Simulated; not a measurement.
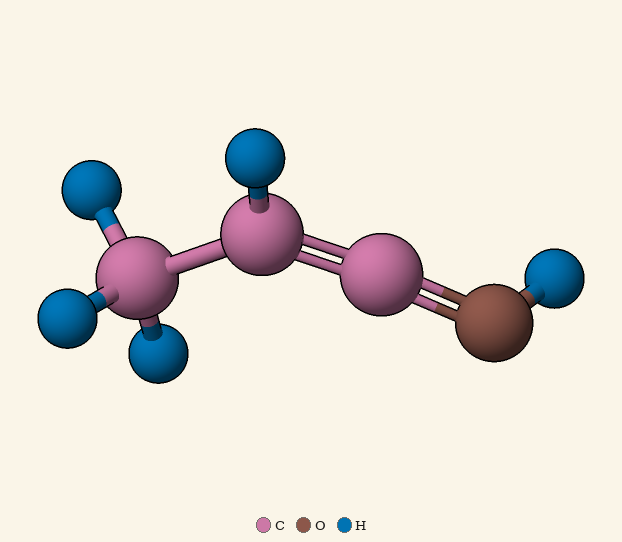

(Drawn from a calculation with the program.)

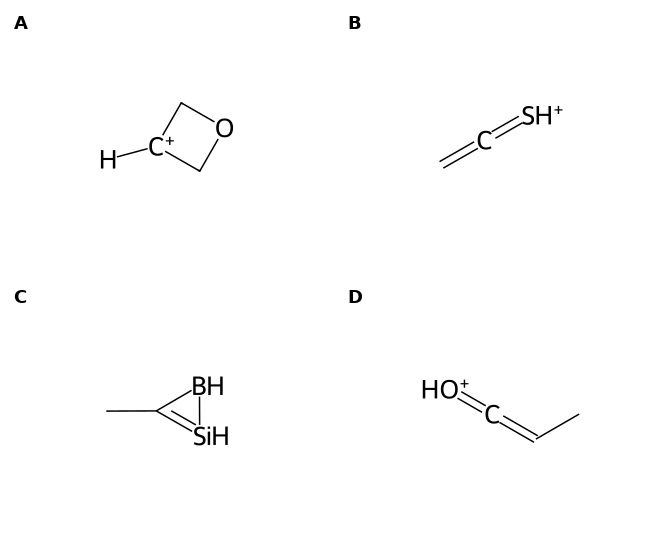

Question: The first picture shows one of the molecules drawn in the second. Which?

Answer: D, `CC=C=[OH+]`.

Time and hardware: 4 timed runs behind this needed 14 to 34 s of wall time each, on 2 threads of various Arm Neoverse and Intel Xeon processors. Shared hosts; development build.
